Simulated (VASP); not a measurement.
Run report: NaSrCl3, single-point calculation

The run: single-point calculation of NaSrCl3 (P4/mmm, 5 atoms in the cell). Method and program: DFT, plane waves, PAW, settings varied from a PBE run (VASP 6.6.1).

The structure was built on a prototype by a generator; it need not be a known phase. The geometry comes from this level: r2SCAN (a point of a series of strains).

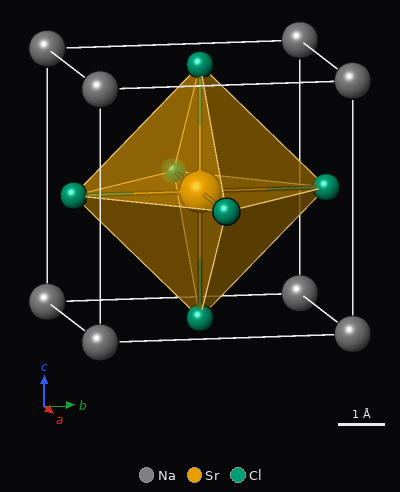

**Figure 1.** The input geometry (polyhedral view of the cell of the calculation, seen slightly off an axis; polyhedra are completed across the faces of the cell). An atom can appear more than once, as a periodic image.

INCAR:
```
ENCUT = 520.000000
SIGMA = 0.020000
EDIFF = 1.00e-07
GGA = PE
PREC = Accurate
IBRION = -1
ISIF = 2
ISMEAR = -1
NELM = 120
NSW = 0
LASPH = .TRUE.
LCHARG = .FALSE.
LWAVE = .FALSE.
LREAL = .FALSE.
NBANDS = 43
```

KPOINTS:
```
KPOINTS created by Atomic Simulation Environment
0
Gamma
4 4 4
0 0 0
```

POSCAR:
```
Na Sr Cl
 1.0000000000000000
     5.6533946759000004    0.0000000000000000    0.0000000000000000
     0.0000000000000000    5.6533946759000004    0.0000000000000000
     0.0000000000000000    0.0000000000000000    5.6201933625000002
 Na  Sr  Cl
   1   1   3
Cartesian
  0.0000000000000000  0.0000000000000000  0.0000000000000000
  2.8266973379500002  2.8266973379500002  2.8100966812500001
  2.8266973379500002  2.8266973379500002  0.0000000000000000
  2.8266973379500002  0.0000000000000000  2.8100966812500001
  0.0000000000000000  2.8266973379500002  2.8100966812500001
```

Machine: 1 CPU thread, shared host.

Launch command:
```bash
mpirun -np 1 vasp_std
```

OSZICAR:
```
N       E                     dE             d eps       ncg     rms          rms(c)
DAV:   1     0.290003004214E+03    0.29000E+03   -0.15745E+04  1572   0.769E+02
DAV:   2     0.125932090054E+02   -0.27741E+03   -0.25635E+03  1759   0.205E+02
DAV:   3    -0.187463621256E+02   -0.31340E+02   -0.30985E+02  2299   0.699E+01
DAV:   4    -0.196164025112E+02   -0.87004E+00   -0.86432E+00  2261   0.110E+01
DAV:   5    -0.196450345277E+02   -0.28632E-01   -0.28626E-01  2152   0.130E+00    0.184E+01
DAV:   6    -0.186630026711E+02    0.98203E+00   -0.95921E-01  1917   0.327E+00    0.115E+01
DAV:   7    -0.184254350903E+02    0.23757E+00   -0.62439E-01  2042   0.267E+00    0.245E+00
DAV:   8    -0.183925575437E+02    0.32878E-01   -0.66815E-02  1872   0.100E+00    0.476E-01
DAV:   9    -0.183901643504E+02    0.23932E-02   -0.58161E-03  1978   0.298E-01    0.238E-01
DAV:  10    -0.183890160392E+02    0.11483E-02   -0.40450E-03  1686   0.247E-01    0.665E-02
DAV:  11    -0.183890719548E+02   -0.55916E-04   -0.58014E-04  1970   0.991E-02    0.619E-02
DAV:  12    -0.183891183939E+02   -0.46439E-04   -0.53451E-05  1927   0.297E-02    0.149E-02
DAV:  13    -0.183891242670E+02   -0.58731E-05   -0.47794E-06  1943   0.917E-03    0.692E-03
DAV:  14    -0.183891266109E+02   -0.23439E-05   -0.20308E-06  1718   0.605E-03    0.390E-03
DAV:  15    -0.183891265810E+02    0.29904E-07   -0.70093E-08  1949   0.971E-04
   1 F= -.18389127E+02 E0= -.18389127E+02  d E =-.607967E-11
```

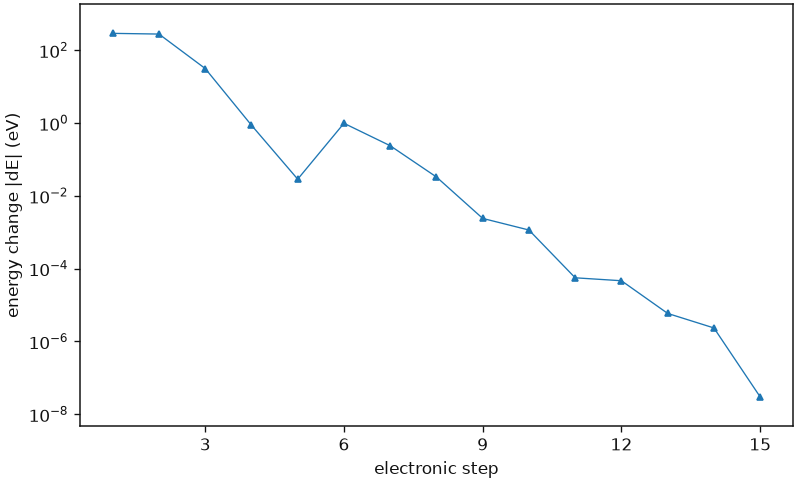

**Figure 2.** Convergence of the self-consistent field: energy change |dE| against the electronic step. It takes 15 electronic steps. The density is held fixed in the first few steps, and dE rises again when its update begins.

Parts of OUTCAR:
```
k-points           NKPTS =     18   k-points in BZ     NKDIM =     18   number of bands    NBANDS=     43

   NELECT =      38.0000    total number of electrons

   dimension x,y,z NGX =    42 NGY =   42 NGZ =   42
   dimension x,y,z NGXF=    84 NGYF=   84 NGZF=   84

  energy-cutoff  :      520.00
  volume of cell :      179.63
      direct lattice vectors                 reciprocal lattice vectors
     5.653394676  0.000000000  0.000000000     0.176884873  0.000000000  0.000000000
     0.000000000  5.653394676  0.000000000     0.000000000  0.176884873  0.000000000
     0.000000000  0.000000000  5.620193363     0.000000000  0.000000000  0.177929821

 k-points in reciprocal lattice and weights: KPOINTS created by Atomic Simulation Env
   0.00000000  0.00000000  0.00000000       0.016
   0.25000000  0.00000000  0.00000000       0.062
   0.50000000  0.00000000  0.00000000       0.031
   0.25000000  0.25000000  0.00000000       0.062
   0.50000000  0.25000000  0.00000000       0.062
   0.50000000  0.50000000  0.00000000       0.016
   0.00000000  0.00000000  0.25000000       0.031
   0.25000000  0.00000000  0.25000000       0.125
   0.50000000  0.00000000  0.25000000       0.062
   0.25000000  0.25000000  0.25000000       0.125
   0.50000000  0.25000000  0.25000000       0.125
   0.50000000  0.50000000  0.25000000       0.031
   0.00000000  0.00000000  0.50000000       0.016
   0.25000000  0.00000000  0.50000000       0.062
   0.50000000  0.00000000  0.50000000       0.031
   0.25000000  0.25000000  0.50000000       0.062
   0.50000000  0.25000000  0.50000000       0.062
   0.50000000  0.50000000  0.50000000       0.016

 E-fermi :  -1.2728

 k-point     1 :       0.0000    0.0000    0.0000
  band No.  band energies     occupation
      1     -33.8802      2.00000
      2     -25.2402      2.00000
      3     -25.2402      2.00000
      4     -25.2400      2.00000
      5     -16.0133      2.00000
      6     -16.0070      2.00000
      7     -16.0070      2.00000
      8     -14.3195      2.00000
      9     -14.1259      2.00000
     10     -14.1147      2.00000
     11      -2.8319      2.00000
     12      -2.8319      2.00000
     13      -2.8186      2.00000
     14      -2.1611      2.00000
     15      -2.1611      2.00000
     16      -2.1531      2.00000
     17      -1.9766      2.00000
     18      -1.9766      2.00000
     19      -1.9724      2.00000
     20       1.8549      0.00000
     21       4.4632      0.00000
     22       4.4632      0.00000
     23       4.4633      0.00000
     24       6.0128      0.00000
     25       6.0317      0.00000
     26       6.3590      0.00000
     27       6.5789      0.00000
     28       6.5795      0.00000
     29       7.1919      0.00000
     30       7.1919      0.00000
     31       7.2253      0.00000
     32       9.5941      0.00000
     33       9.5941      0.00000
     34       9.5986      0.00000
     35      10.6647      0.00000
     36      12.3410      0.00000
     37      12.3410      0.00000
     38      12.3628      0.00000
     39      12.9835      0.00000
     40      13.5457      0.00000
     41      13.5962      0.00000
     42      13.5992      0.00000
     43      13.7671      0.00000

 k-point     2 :       0.2500    0.0000    0.0000
  band No.  band energies     occupation
      1     -33.8800      2.00000
      2     -25.2402      2.00000
      3     -25.2402      2.00000
      4     -25.2400      2.00000
      5     -16.1592      2.00000
      6     -16.0127      2.00000
      7     -16.0063      2.00000
      8     -14.2692      2.00000
      9     -14.1218      2.00000
     10     -13.9172      2.00000
     11      -3.0301      2.00000
     12      -2.7689      2.00000
     13      -2.7556      2.00000
     14      -2.3798      2.00000
     15      -2.2581      2.00000
     16      -2.2505      2.00000
     17      -2.2033      2.00000
     18      -2.0148      2.00000
     19      -2.0102      2.00000
     20       2.3302      0.00000
     21       4.5252      0.00000
     22       4.8808      0.00000
     23       4.8834      0.00000
     24       5.1604      0.00000
     25       6.2632      0.00000
     26       6.5758      0.00000
     27       6.8266      0.00000
     28       7.0854      0.00000
     29       7.1056      0.00000
     30       7.3247      0.00000
     31       8.2513      0.00000
     32       9.1054      0.00000
     33       9.5046      0.00000
     34       9.5213      0.00000
     35      10.5057      0.00000
     36      11.8388      0.00000
     37      11.8442      0.00000
     38      11.8492      0.00000
     39      12.4888      0.00000
     40      13.0664      0.00000
     41      13.1115      0.00000
     42      13.1940      0.00000
     43      13.5774      0.00000

 k-point     3 :       0.5000    0.0000    0.0000
  band No.  band energies     occupation
      1     -33.8797      2.00000
      2     -25.2402      2.00000
      3     -25.2402      2.00000
      4     -25.2400      2.00000
      5     -16.2849      2.00000
      6     -16.0121      2.00000
      7     -16.0057      2.00000
      8     -14.2560      2.00000
      9     -14.1208      2.00000
     10     -13.7016      2.00000
     11      -3.3183      2.00000
     12      -2.6536      2.00000
     13      -2.6388      2.00000
     14      -2.6240      2.00000
     15      -2.4276      2.00000
     16      -2.4221      2.00000
     17      -2.2446      2.00000
     18      -2.0286      2.00000
     19      -2.0235      2.00000
     20       3.0980      0.00000
     21       4.1241      0.00000
     22       4.5920      0.00000
     23       5.3281      0.00000
     24       5.3373      0.00000
     25       6.3598      0.00000
     26       6.6491      0.00000
     27       7.2793      0.00000
     28       7.2834      0.00000
     29       7.4319      0.00000
     30       8.6822      0.00000
     31       8.7165      0.00000
     32       8.7192      0.00000
     33       8.8907      0.00000
     34       8.9684      0.00000
     35      10.4485      0.00000
     36      10.8201      0.00000
     37      11.0695      0.00000
     38      11.9792      0.00000
     39      11.9990      0.00000
     40      12.7114      0.00000
     41      12.7850      0.00000
     42      13.1005      0.00000
     43      13.8105      0.00000

 k-point     4 :       0.2500    0.2500    0.0000
  band No.  band energies     occupation
      1     -33.8797      2.00000
      2     -25.2402      2.00000
      3     -25.2402      2.00000
      4     -25.2400      2.00000
      5     -16.1601      2.00000
      6     -16.1567      2.00000
      7     -16.0121      2.00000
      8     -14.2156      2.00000
      9     -13.9442      2.00000
     10     -13.8966      2.00000
     11      -3.1279      2.00000
     12      -2.8679      2.00000
     13      -2.7087      2.00000
     14      -2.6960      2.00000
     15      -2.3012      2.00000
     16      -2.2853      2.00000
     17      -2.2689      2.00000
     18      -2.1038      2.00000
     19      -1.9994      2.00000
     20       2.6998      0.00000
     21       4.9058      0.00000
     22       4.9920      0.00000
     23       5.0204      0.00000
     24       5.5269      0.00000
     25       5.7434      0.00000
     26       6.5883      0.00000
     27       6.7062      0.00000
     28       7.3213      0.00000
     29       7.5576      0.00000
     30       8.0025      0.00000
     31       8.4708      0.00000
     32       8.9788      0.00000
     33       9.3307      0.00000
     34      10.1077      0.00000
     35      10.7144      0.00000
     36      11.0262      0.00000
     37      11.0862      0.00000
     38      11.7206      0.00000
     39      12.0668      0.00000
     40      12.2545      0.00000
     41      12.4880      0.00000
     42      13.0128      0.00000
     43      13.2787      0.00000

 k-point     5 :       0.5000    0.2500    0.0000
  band No.  band energies     occupation
      1     -33.8795      2.00000
      2     -25.2402      2.00000
      3     -25.2402      2.00000
      4     -25.2400      2.00000
      5     -16.2841      2.00000
      6     -16.1576      2.00000
      7     -16.0115      2.00000
      8     -14.2057      2.00000
      9     -13.9203      2.00000
     10     -13.7006      2.00000
     11      -3.3834      2.00000
     12      -2.9452      2.00000
     13      -2.8748      2.00000
     14      -2.5796      2.00000
     15      -2.4237      2.00000
     16      -2.4147      2.00000
     17      -2.2792      2.00000
     18      -2.1557      2.00000
     19      -1.9305      2.00000
     20       3.2458      0.00000
     21       4.5659      0.00000
     22       5.0595      0.00000
     23       5.3504      0.00000
     24       5.4337      0.00000
     25       6.4143      0.00000
     26       6.5427      0.00000
     27       6.6542      0.00000
     28       7.6418      0.00000
     29       8.0073      0.00000
     30       8.1574      0.00000
     31       8.6296      0.00000
     32       8.8702      0.00000
     33       9.8458      0.00000
     34      10.0395      0.00000
     35      10.2930      0.00000
     36      10.8152      0.00000
     37      11.1082      0.00000
     38      11.4519      0.00000
     39      11.5512      0.00000
     40      12.0148      0.00000
     41      12.1134      0.00000
     42      12.6562      0.00000
     43      13.0512      0.00000

 [... the levels of 12 k-points are left out ...]

 k-point    18 :       0.5000    0.5000    0.5000
  band No.  band energies     occupation
      1     -33.8787      2.00000
      2     -25.2402      2.00000
      3     -25.2402      2.00000
      4     -25.2401      2.00000
      5     -16.3078      2.00000
      6     -16.2814      2.00000
      7     -16.2814      2.00000
      8     -13.6980      2.00000
      9     -13.6980      2.00000
     10     -13.6842      2.00000
     11      -3.7972      2.00000
     12      -3.0943      2.00000
     13      -3.0943      2.00000
     14      -3.0792      2.00000
     15      -3.0696      2.00000
     16      -3.0463      2.00000
     17      -1.7569      2.00000
     18      -1.7522      2.00000
     19      -1.7522      2.00000
     20       2.8590      0.00000
     21       6.2162      0.00000
     22       6.2350      0.00000
     23       6.2350      0.00000
     24       6.3397      0.00000
     25       6.3475      0.00000
     26       6.3475      0.00000
     27       7.1124      0.00000
     28       7.1309      0.00000
     29       7.1309      0.00000
     30       9.6004      0.00000
     31       9.6334      0.00000
     32       9.6404      0.00000
     33       9.6404      0.00000
     34       9.6848      0.00000
     35       9.8443      0.00000
     36      10.9084      0.00000
     37      10.9684      0.00000
     38      11.0907      0.00000
     39      11.0907      0.00000
     40      11.1636      0.00000
     41      11.3961      0.00000
     42      13.0334      0.00000
     43      13.0370      0.00000

  Total        0.1241859      0.1241859      0.4337227      0.0000000      0.0000000      0.0000000
  in kB        1.1076766      1.1076766      3.8685916      0.0000000      0.0000000      0.0000000
  external PRESSURE =       2.0279816 kB  Pullay stress =       0.0000000 kB

 POSITION                                       TOTAL-FORCE (eV/Angst)
 -----------------------------------------------------------------------------------
      0.00000      0.00000      0.00000         0.000000      0.000000      0.000000
      2.82670      2.82670      2.81010         0.000000      0.000000      0.000000
      2.82670      2.82670      0.00000         0.000000      0.000000      0.000000
      2.82670      0.00000      2.81010         0.000000      0.000000      0.000000
      0.00000      2.82670      2.81010         0.000000      0.000000      0.000000
 -----------------------------------------------------------------------------------
    total drift:                                0.000000     -0.000000      0.000000

  FREE ENERGIE OF THE ION-ELECTRON SYSTEM (eV)
  ---------------------------------------------------
  free  energy   TOTEN  =       -18.3891265810 eV

  energy  without entropy=      -18.3891265810  energy(sigma->0) =      -18.38912658
```

Summary:

- outcome: converged
- space group (tolerance 0.01 Å): P4/mmm (123)
- electrons treated: 38
- free energy: −18.3891 eV
- Fermi energy: −1.273 eV
- band gap: 3.61 eV
- pressure: 0.20 GPa
- largest force (length of the vector): under 0.001 eV/Å
- wall time: 1.8 min
- peak memory: 0.32 GiB

Settings chosen away from the usual ones: NBANDS changed.

Hardware: one MPI rank of Intel Xeon Platinum 8488C. The machine was shared with other jobs.
